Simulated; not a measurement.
# Cr: a trial structure relaxed, part 2 of 4

Aim: relax Cr from this start, alpha-boron type (R-3m, No. 166), and see where it ends.

DFT PBEsol, scalar-relativistic, plane waves, PAW.

## Step 3: A loose first relaxation

File input.yaml:

```yaml
crystal:
  lattice:
    - [3.0469564958, 1.7591611531, 5.1962861953]
    - [-3.0469564958, 1.7591611531, 5.1962861953]
    - [0.0, -3.5183223061, 5.1962861953]
  atoms:
    - { symbol: Cr, position: [0.01019, 0.65361, 0.01019] }
    - { symbol: Cr, position: [0.01019, 0.01019, 0.65361] }
    - { symbol: Cr, position: [0.65361, 0.01019, 0.01019] }
    - { symbol: Cr, position: [0.98981, 0.34639, 0.98981] }
    - { symbol: Cr, position: [0.34639, 0.98981, 0.98981] }
    - { symbol: Cr, position: [0.98981, 0.98981, 0.34639] }
    - { symbol: Cr, position: [0.22118, 0.6306, 0.22118] }
    - { symbol: Cr, position: [0.22118, 0.22118, 0.6306] }
    - { symbol: Cr, position: [0.6306, 0.22118, 0.22118] }
    - { symbol: Cr, position: [0.77882, 0.3694, 0.77882] }
    - { symbol: Cr, position: [0.3694, 0.77882, 0.77882] }
    - { symbol: Cr, position: [0.77882, 0.77882, 0.3694] }
basis:
  ecutwfc: 420
kpoints:
  mp_grid: { grid: [3, 3, 3] }
hamiltonian:
  xc: pbesol
scf:
  occupations: { method: gaussian, width: 0.1 }
  lower_state_search: "off"
output:
  forces: true
  stress: true
  eigenvalues: true
relax:
  adjacent_minimum: "off"
  f_tol: 0.04
  max_steps: 70
  cell: { stress_tol: 0.4 }
```

Standard output:

```text
Warning: RAYON_NUM_THREADS=4 ignored (pool sized by the plan → 4); use --threads N
Engine: dft, x86_64-unknown-linux-gnu
Pseudopotentials: kind: paw
Pseudopotential: Cr, paw, valence charge 14, recommended cutoff 420 eV (normal), Cr.paw
Functional definition: PBEsol
  exchange = pbesol_x
  correlation = pbesol_c
Crystal: 12 atoms, lattice volume = 167.115 Å³
Basis set: ecut = 420 eV, 3245 PW (Γ), exchange–correlation on 90×90×90 points (8 copies of the dense FFT grid, shifted against one another)
Bands: 101, of which v1, the nominal top of the filled ones, is band 84 counted from 1 (83 counted from 0)
Symmetry: 12 space group operations
Space group: R-3m (ITA 166), of the structure as read, at distance tolerance 5.5e-5 Å
k-points: 6 of 27
Non-local potential: Cr, projectors of the file, l = 0: 3, l = 1: 2, l = 2: 3, l = 3: 1
PAW form: soft (Blöchl's): semilocal exchange-correlation on the pseudo side does not see the compensation charge
PAW frozen core: Cr, regenerated for the run's functional, and the local potential with it (the file was generated under x = pbe(κ = 0.804, μ = 0.2195149727645171), c = pbe(β = 0.06672455060314922))
PAW one-centre angular grid: Cr, 590 points (default); XC on 64 Gauss nodes
Initial density: superposition of atomic densities (neutral atoms: chi_scale 0, normalization atom), corrected by the library's trained network
Initial wavefunctions: pseudopotential atomic-orbital guess
Functional: x = pbesol(κ = 0.804, μ = 0.12345679012345678), c = pbesol(β = 0.046)
SCF iter   1: F=—  HF=-40168.792212 eV  |F-HF|=—  |Δ(HF+E_count)|=         —  Δρ=3.01e-2  dr2=1.40e0  ethr=1.77e-3  ⟨swp⟩=6.2  Hψ=2105  notcnv=0
preconditioner: auto → LDOS  [metal: Δε(μ)=0.018 eV  Ē_g=3.229 eV  σ=0.100 eV  W_gap=0.10  n_scr=58 (ndim 8)  ℏωp=24.4 eV  f_vac=0.031  D(μ)=23.82/eV (n_scr^D=344)  β→1.0]
SCF iter   2: F=—  HF=-40168.768193 eV  |F-HF|=—  |Δ(HF+E_count)|=   2.40e-2  Δρ=3.05e-2  dr2=1.06e0  ethr=8.33e-4  ⟨swp⟩=3.0  Hψ=1288  notcnv=0  defer=36
SCF iter   3: F=—  HF=-40168.462442 eV  |F-HF|=—  |Δ(HF+E_count)|=   3.06e-1  Δρ=3.45e-3  dr2=1.92e-2  ethr=6.30e-4  ⟨swp⟩=2.3  Hψ=1078  notcnv=0  defer=36
SCF iter   4: F=—  HF=-40168.459287 eV  |F-HF|=—  |Δ(HF+E_count)|=   3.15e-3  Δρ=1.16e-3  dr2=4.40e-3  ethr=1.14e-5  ⟨swp⟩=2.0  Hψ=934  notcnv=0  defer=33
SCF iter   5: F=—  HF=-40168.458661 eV  |F-HF|=—  |Δ(HF+E_count)|=   6.26e-4  Δρ=5.93e-4  dr2=9.91e-4  ethr=2.62e-6  ⟨swp⟩=2.0  Hψ=792  notcnv=0  defer=33
SCF iter   6: F=—  HF=-40168.458622 eV  |F-HF|=—  |Δ(HF+E_count)|=   3.88e-5  Δρ=2.62e-4  dr2=2.04e-4  ethr=5.90e-7  ⟨swp⟩=2.2  Hψ=839  notcnv=0  defer=33
SCF iter   7: F=—  HF=-40168.458584 eV  |F-HF|=—  |Δ(HF+E_count)|=   3.82e-5  Δρ=5.66e-5  dr2=3.35e-6  ethr=1.21e-7  ⟨swp⟩=2.0  Hψ=792  notcnv=0  defer=33
SCF iter   8: F=—  HF=-40168.458771 eV  |F-HF|=—  |Δ(HF+E_count)|=   1.87e-4  Δρ=2.18e-5  dr2=6.08e-7  ethr=1.99e-9  ⟨swp⟩=2.0  Hψ=793  notcnv=0  defer=33
SCF iter   9: F=—  HF=-40168.458771 eV  |F-HF|=—  |Δ(HF+E_count)|=   3.36e-7  Δρ=1.63e-5  dr2=6.22e-7  ethr=3.62e-10  ⟨swp⟩=2.0  Hψ=787  notcnv=0  defer=33
SCF iter  10: F=-40168.458771 eV  HF=-40168.458771 eV  |F-HF|=2.45e-8  |Δ(HF+E_count)|=   1.47e-8  Δρ=3.76e-6  dr2=3.87e-8  ethr=5.95e-11  ⟨swp⟩=10.0  Hψ=2355  notcnv=0
SCF 1 converged in 10 iterations: F = -40168.458771 eV  dr2 = 3.87e-8
relax step   1: F+E_penalty+E_count = -40168.45877125 eV  Δ(F+E_penalty+E_count) = +0.000e0 eV  max|allowed force component| = 2.813e0 eV/Å  Δτ_max = 0.0000 Å  P = +25.655 GPa  Ω = 167.115 Å³  (10 SCF iters, dr2 threshold 1.00e-7 eV, accepted)
[... from here on, the SCF cycles and remarks between the steps are left out, and one step in 2 is shown ...]
relax step   2: F+E_penalty+E_count = -40170.60712013 eV  Δ(F+E_penalty+E_count) = -2.148e0 eV  max|allowed force component| = 1.561e0 eV/Å  Δτ_max = 0.0366 Å  P = +11.093 GPa  Ω = 176.922 Å³  energy of the carried Pulay correction = -4.914e-3 eV  (8 SCF iters, dr2 threshold 1.20e-6 eV, accepted)
relax step   4: F+E_penalty+E_count = -40172.50645341 eV  Δ(F+E_penalty+E_count) = -7.099e-1 eV  max|allowed force component| = 5.209e-1 eV/Å  Δτ_max = 0.0375 Å  P = -0.431 GPa  Ω = 183.050 Å³  energy of the carried Pulay correction = -7.846e-3 eV  (7 SCF iters, dr2 threshold 1.20e-6 eV, accepted)
relax step   6: F+E_penalty+E_count = -40173.25074601 eV  Δ(F+E_penalty+E_count) = -2.865e-1 eV  max|allowed force component| = 1.206e0 eV/Å  Δτ_max = 0.0874 Å  P = -0.852 GPa  Ω = 175.127 Å³  energy of the carried Pulay correction = -4.036e-3 eV  (7 SCF iters, dr2 threshold 1.20e-6 eV, accepted)
relax step   8: F+E_penalty+E_count = -40174.32565819 eV  Δ(F+E_penalty+E_count) = -7.319e-1 eV  max|allowed force component| = 9.628e-1 eV/Å  Δτ_max = 0.1362 Å  P = +1.548 GPa  Ω = 163.016 Å³  energy of the carried Pulay correction = +2.141e-3 eV  (7 SCF iters, dr2 threshold 1.20e-6 eV, accepted)
relax step  10: F+E_penalty+E_count = -40175.27443100 eV  Δ(F+E_penalty+E_count) = -7.868e-2 eV  max|allowed force component| = 1.106e-1 eV/Å  Δτ_max = 0.0396 Å  P = -2.192 GPa  Ω = 162.353 Å³  energy of the carried Pulay correction = +2.492e-3 eV  (7 SCF iters, dr2 threshold 1.20e-6 eV, accepted)
relax step  12: F+E_penalty+E_count = -40175.35554806 eV  Δ(F+E_penalty+E_count) = -3.472e-2 eV  max|allowed force component| = 2.025e-1 eV/Å  Δτ_max = 0.0432 Å  P = +0.710 GPa  Ω = 158.304 Å³  energy of the carried Pulay correction = +4.668e-3 eV  (7 SCF iters, dr2 threshold 9.38e-7 eV, accepted)
relax step  14: F+E_penalty+E_count = -40175.48965186 eV  Δ(F+E_penalty+E_count) = -1.341e-1 eV  max|allowed force component| = 2.206e-1 eV/Å  Δτ_max = 0.0995 Å  P = -0.300 GPa  Ω = 160.264 Å³  energy of the carried Pulay correction = +3.608e-3 eV  (10 SCF iters, accepted)
relax step  16: F+E_penalty+E_count = -40175.53618568 eV  Δ(F+E_penalty+E_count) = -4.653e-2 eV  max|allowed force component| = 9.651e-2 eV/Å  Δτ_max = 0.0488 Å  P = -0.045 GPa  Ω = 161.314 Å³  energy of the carried Pulay correction = +3.045e-3 eV  (9 SCF iters, accepted)
relax step  18: F+E_penalty+E_count = -40175.54252830 eV  Δ(F+E_penalty+E_count) = -6.343e-3 eV  max|allowed force component| = 4.182e-2 eV/Å  Δτ_max = 0.0240 Å  P = -0.481 GPa  Ω = 162.272 Å³  energy of the carried Pulay correction = +2.535e-3 eV  (8 SCF iters, accepted)
relax step  20: F+E_penalty+E_count = -40175.54685461 eV  Δ(F+E_penalty+E_count) = -1.076e-3 eV  max|allowed force component| = 6.587e-2 eV/Å  Δτ_max = 0.0171 Å  P = -0.047 GPa  Ω = 163.125 Å³  energy of the carried Pulay correction = +2.083e-3 eV  (6 SCF iters, dr2 threshold 5.86e-7 eV, accepted)
relax step  22: F+E_penalty+E_count = -40175.54835646 eV  Δ(F+E_penalty+E_count) = -5.008e-4 eV  max|allowed force component| = 6.417e-3 eV/Å  Δτ_max = 0.0028 Å  P = +0.065 GPa  Ω = 163.022 Å³  energy of the carried Pulay correction = +2.138e-3 eV  (4 SCF iters, dr2 threshold 9.48e-7 eV, accepted)
relax step  24: F+E_penalty+E_count = -40175.90831170 eV  Δ(F+E_penalty+E_count) = -1.491e-1 eV  max|allowed force component| = 1.130e-1 eV/Å  Δτ_max = 0.0319 Å  P = +1.242 GPa  Ω = 163.145 Å³  energy of the carried Pulay correction = -1.631e-4 eV  (7 SCF iters, dr2 threshold 1.20e-6 eV, accepted)
relax step  26: F+E_penalty+E_count = -40176.53631410 eV  Δ(F+E_penalty+E_count) = -3.104e-1 eV  max|allowed force component| = 1.100e-1 eV/Å  Δτ_max = 0.0679 Å  P = +3.601 GPa  Ω = 158.846 Å³  energy of the carried Pulay correction = +1.196e-3 eV  (7 SCF iters, dr2 threshold 1.20e-6 eV, accepted)
relax step  28: F+E_penalty+E_count = -40176.67993522 eV  Δ(F+E_penalty+E_count) = +3.692e-3 eV  max|allowed force component| = 4.321e-1 eV/Å  Δτ_max = 0.0503 Å  P = +0.896 GPa  Ω = 158.614 Å³  energy of the carried Pulay correction = +9.450e-4 eV  (7 SCF iters, dr2 threshold 1.20e-6 eV, rejected (line search))
relax step  30: F+E_penalty+E_count = -40176.75883995 eV  Δ(F+E_penalty+E_count) = -1.564e-2 eV  max|allowed force component| = 1.671e-1 eV/Å  Δτ_max = 0.0368 Å  P = +0.842 GPa  Ω = 158.245 Å³  energy of the carried Pulay correction = +1.112e-3 eV  (7 SCF iters, dr2 threshold 5.56e-7 eV, accepted)
relax step  32: F+E_penalty+E_count = -40176.73620339 eV  Δ(F+E_penalty+E_count) = +3.547e-2 eV  max|allowed force component| = 3.550e-1 eV/Å  Δτ_max = 0.0328 Å  P = -1.162 GPa  Ω = 159.097 Å³  energy of the carried Pulay correction = +7.230e-4 eV  (7 SCF iters, dr2 threshold 1.20e-6 eV, rejected (line search))
relax step  34: F+E_penalty+E_count = -40176.98075873 eV  Δ(F+E_penalty+E_count) = -2.006e-1 eV  max|allowed force component| = 2.087e-2 eV/Å  Δτ_max = 0.0000 Å  P = +1.758 GPa  Ω = 159.188 Å³  stress off target by 5.28e0 GPa  SCF on the basis re-selected at this cell (its energy is not comparable with the rows above)  (8 SCF iters)
relax step  36: F+E_penalty+E_count = -40177.16776211 eV  Δ(F+E_penalty+E_count) = -9.887e-2 eV  max|allowed force component| = 1.445e-1 eV/Å  Δτ_max = 0.0258 Å  P = +1.056 GPa  Ω = 158.735 Å³  energy of the carried Pulay correction = -1.320e-4 eV  (7 SCF iters, dr2 threshold 1.20e-6 eV, accepted)
relax step  38: F+E_penalty+E_count = -40177.23220041 eV  Δ(F+E_penalty+E_count) = -1.290e-2 eV  max|allowed force component| = 1.296e-1 eV/Å  Δτ_max = 0.0266 Å  P = +1.110 GPa  Ω = 157.812 Å³  energy of the carried Pulay correction = -6.481e-5 eV  (7 SCF iters, dr2 threshold 1.20e-6 eV, accepted)
relax step  40: F+E_penalty+E_count = -40177.24013956 eV  Δ(F+E_penalty+E_count) = -2.166e-3 eV  max|allowed force component| = 8.988e-3 eV/Å  Δτ_max = 0.0084 Å  P = -0.004 GPa  Ω = 158.883 Å³  energy of the carried Pulay correction = -5.418e-4 eV  (6 SCF iters, dr2 threshold 2.41e-7 eV, accepted)
relax step  42: F+E_penalty+E_count = -40177.26232562 eV  Δ(F+E_penalty+E_count) = -2.639e-3 eV  max|allowed force component| = 3.086e-2 eV/Å  Δτ_max = 0.0066 Å  P = -0.012 GPa  Ω = 159.027 Å³  energy of the carried Pulay correction = -6.817e-5 eV  (6 SCF iters, dr2 threshold 1.20e-6 eV, accepted)
relax step  43: F+E_penalty+E_count = -40177.26235747 eV  Δ(F+E_penalty+E_count) = -3.185e-5 eV  max|allowed force component| = 3.082e-2 eV/Å  Δτ_max = 0.0000 Å  P = -0.010 GPa  Ω = 159.027 Å³  stress off target by 1.41e-2 GPa  SCF on the basis re-selected at this cell (its energy is not comparable with the rows above)  (5 SCF iters)
[... 1 line left out ...]
SCF converged after 5 iterations
Free energy (F): -40177.262357 eV
Harris-Foulkes:  -40177.262357 eV  (|F-HF|=8.00e-11)
Internal energy: -40177.174062 eV  (E = F + TS)
E sigma→0 (E₀):  -40177.218210 eV
Entropy (-TS):   -0.088295 eV (-7.358 meV/atom)
Fermi energy:    16.179571 eV
--- Per-component energies (eV) ---
  E_band       = -2214.893772
  E_kinetic    = 4142.400229
  E_local      = -17849.717051  (includes V_loc(G=0)·N_el)
  E_nonlocal   = 994.809762
  E_hartree    = 7770.048577
  E_xc         = -1663.023902
  E_vxc        = -2130.836019  (∫ρ·V_xc dr)
  E_paw        = -14031.014266  (= ΣΔE_a)
  E_vpaw       = -2911.651497  (= ΣTr[D̂ρ^β])
  E_aug_tail   = 0.004406  (compensation charges beyond the density's cutoff)
  E_ewald      = -19542.601812
  E_core_change = 1.919994  (= ΣΔE_core)
  E_smearing   = -0.088295  (= −TS)
  E_closure    = 0.000000  (closes the sum)
  Σ components = -40177.262357   (vs F -40177.262357, Δ=0.00e0)
--- Forces (eV/Å), atoms counted from 1 ---
  atom   1  Cr     0.00030214    -0.00017444     0.02615424
  atom   2  Cr     0.00000000     0.00034888     0.02615424
  atom   3  Cr    -0.00030214    -0.00017444     0.02615424
  atom   4  Cr    -0.00030214     0.00017444    -0.02615424
  atom   5  Cr     0.00030214     0.00017444    -0.02615424
  atom   6  Cr     0.00000000    -0.00034888    -0.02615424
  atom   7  Cr     0.01155984    -0.00667408     0.03082258
  atom   8  Cr     0.00000000     0.01334815     0.03082258
  atom   9  Cr    -0.01155984    -0.00667408     0.03082258
  atom  10  Cr    -0.01155984     0.00667408    -0.03082258
  atom  11  Cr     0.01155984     0.00667408    -0.03082258
  atom  12  Cr    -0.00000000    -0.01334815    -0.03082258
  max |Σ_I F_I| component: 2.43e-17 eV/Å
--- Stress (GPa, compression-positive) ---
       -0.014144       0.000000       0.000000
        0.000000      -0.014144       0.000000
        0.000000       0.000000      -0.001135
  P = ⅓ Tr σ = -0.0098 GPa (-0.098 kbar)
--- Band table (eV; the first three rows and the last of 6) ---
[... 4 lines left out ...]
--- Relaxed structure (39 steps of the walk, 34 accepted, 4 SCFs on fresh bases) ---
  F+E_penalty+E_count = -40177.26235747 eV   max|allowed force component| = 3.082e-2 eV/Å   (the final SCF, on the basis selected at the relaxed cell)
  cell:  # Å, volume = 159.0270 Å³
    - [2.398301650505652, 1.3846601035429618, 7.981281449065833]
    - [-2.398301650505652, 1.3846601035429618, 7.981281449065833]
    - [-2.163005935588199e-33, -2.769320207009124, 7.981281449079155]
  atoms:
    - { symbol: Cr, position: [0.04448145971240547, 0.5493187753422804, 0.04448145971240547] }
    - { symbol: Cr, position: [0.04448145971240561, 0.04448145971240561, 0.5493187753422804] }
    - { symbol: Cr, position: [0.5493187753422804, 0.04448145971240541, 0.04448145971240547] }
    - { symbol: Cr, position: [0.9555185402875944, 0.45068122465771954, 0.9555185402875944] }
    - { symbol: Cr, position: [0.45068122465771954, 0.9555185402875944, 0.9555185402875944] }
    - { symbol: Cr, position: [0.9555185402875944, 0.9555185402875944, 0.45068122465771965] }
    - { symbol: Cr, position: [0.2094454361227752, 0.7023459075684282, 0.20944543612277525] }
    - { symbol: Cr, position: [0.2094454361227754, 0.2094454361227754, 0.7023459075684283] }
    - { symbol: Cr, position: [0.7023459075684281, 0.20944543612277514, 0.20944543612277514] }
    - { symbol: Cr, position: [0.7905545638772242, 0.2976540924315715, 0.7905545638772242] }
    - { symbol: Cr, position: [0.29765409243157154, 0.7905545638772242, 0.7905545638772242] }
    - { symbol: Cr, position: [0.7905545638772247, 0.7905545638772247, 0.2976540924315718] }
```

Run time: 1.7 min. Hardware: 4 threads of an x86-64 CPU, shared host; peak memory 0.86 GiB.

The steps of the relaxation:

```
step  E - E(step 1) (eV/cell)  largest force component (eV/Å)  pressure (GPa)  volume (Å³)
   1                   0.0000                          2.8129           25.65       167.12
   2                  -2.1483                          1.5612           11.09       176.92
   3                  -3.3378                          0.6023            2.82       182.18
   4                  -4.0477                          0.5209           -0.43       183.05
   5                  -4.5055                          0.4822           -1.22       181.06
   6                  -4.7920                          1.2057           -0.85       175.13
   7                  -5.1349                          1.3846           -0.52       169.69
   8                  -5.8669                          0.9628            1.55       163.02
   9                  -6.7370                          0.5100            1.22       159.07
  10                  -6.8157                          0.1106           -2.19       162.35
  11                  -6.8621                          0.1104            0.01       159.35
  12                  -6.8968                          0.2025            0.71       158.30
  13                  -6.6082                          1.3537            5.22       156.21
  14                  -7.0309                          0.2206           -0.30       160.26
  15                  -7.0095                          0.3350            1.80       160.78
  16                  -7.0774                          0.0965           -0.05       161.31
  17                  -7.0602                          0.1937            2.15       160.46
  18                  -7.0838                          0.0418           -0.48       162.27
  19                  -7.0870                          0.0294           -0.31       162.73
  20                  -7.0881                          0.0659           -0.05       163.13
  21                  -7.0891                          0.0159            0.41       162.68
  22                  -7.0896                          0.0064            0.07       163.02
  23                  -7.3005                          0.0494            2.11       163.02
  24                  -7.4495                          0.1130            1.24       163.14
  25                  -7.7672                          0.2472            2.32       160.91
  26                  -8.0775                          0.1100            3.60       158.85
  27                  -8.2249                          0.1558           -2.17       162.80
  28                  -8.2212                          0.4321            0.90       158.61
  29                  -8.2844                          0.0784            0.20       159.71
  30                  -8.3001                          0.1671            0.84       158.25
  31                  -8.3129                          0.1297            0.27       158.83
  32                  -8.2774                          0.3550           -1.16       159.10
  33                  -8.3214                          0.0196           -0.25       159.19
  34                  -8.5220                          0.0209            1.76       159.19
  35                  -8.6101                          0.0359            1.17       159.24
  36                  -8.7090                          0.1445            1.06       158.73
  37                  -8.7605                          0.1410           -0.81       159.65
  38                  -8.7734                          0.1296            1.11       157.81
  39                  -8.7792                          0.0622           -0.26       159.14
  40                  -8.7814                          0.0090            0.00       158.88
  41                  -8.8009                          0.0077            0.29       158.88
  42                  -8.8036                          0.0309           -0.01       159.03
  43                  -8.8036                          0.0308           -0.01       159.03
```

Step 1 is the start. Steps 23, 34, 41, 43 each repeat the geometry before them on a plane-wave basis chosen anew, so the energy can jump there without any move. The walk judges its steps with a correction for the finite basis (Pulay term) that this column leaves out, so accepted steps can climb here and lower ones be refused.

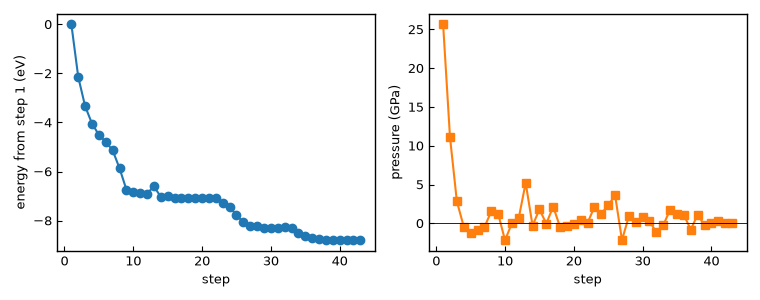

Energy and pressure along the relaxation.

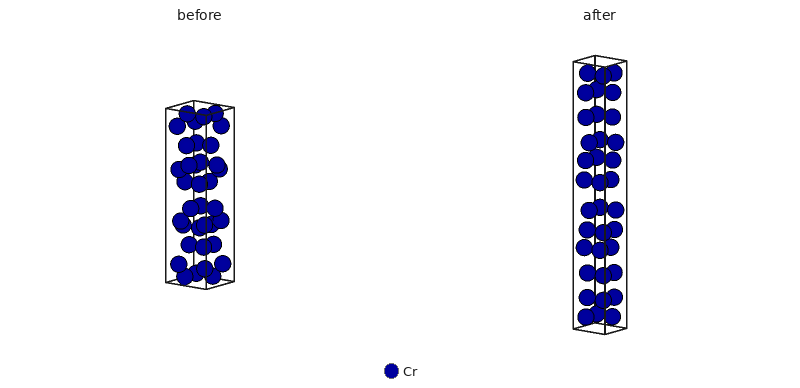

The structure before (left) and after (right) the relaxation, drawn at the same scale.

Lengths and angles in the start's conventional setting:

|  | before | after | change |
| --- | --- | --- | --- |
| a (Å) | 6.094 | 4.797 | -21.3 % |
| b (Å) | 6.094 | 4.797 | -21.3 % |
| c (Å) | 15.589 | 23.944 | +53.6 % |
| volume (Å³/atom) | 13.93 | 13.25 | -4.8 % |
| shortest distance (Å) | 2.071 | 2.207 | +6.6 % |
| space group (0.01 Å) | R-3m | R-3m | same |

Forces and stress were held to the start's 12 operations: a distortion of lower symmetry was not tested.

(Continued in part 3 of 4.)
